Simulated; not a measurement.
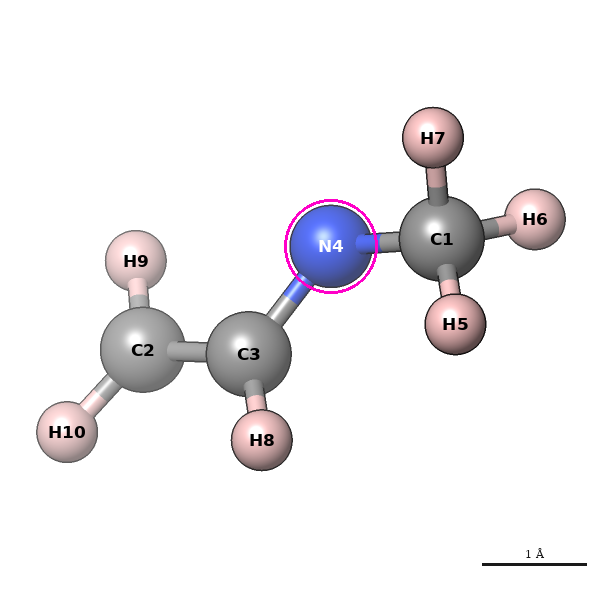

Orthographic view. Atoms fade into the background with distance from the viewer. The species has charge +1 and is a spin singlet. The geometry was computed by an optimisation with PBE0-D4/def2-TZVP. No frequency run is at hand to confirm it as a minimum.

**Which atoms are bonded to the circled atom?**

The circled atom is N4; it is bonded to C1, C3.

**Of C1 and N4, which is nearer the viewer?**

C1; the bond to N4 points away from the viewer, so it looks shorter than its 1.39 Å.

**Which atom is farthest from the viewer?**

H9, 1.7 Å behind the mean position.

**What is the shortest path along bonds from the circled atom to H9?**

N4–C3–C2–H9, 3 bonds; through space the two are 2.46 Å apart.

Cost: the PBE0-D4/def2-TZVP run behind this (10 atoms in its input) took 9 s (wall time) on 2 threads of AMD EPYC 9R45. The host was shared, so the time is rough. The program was a development build.
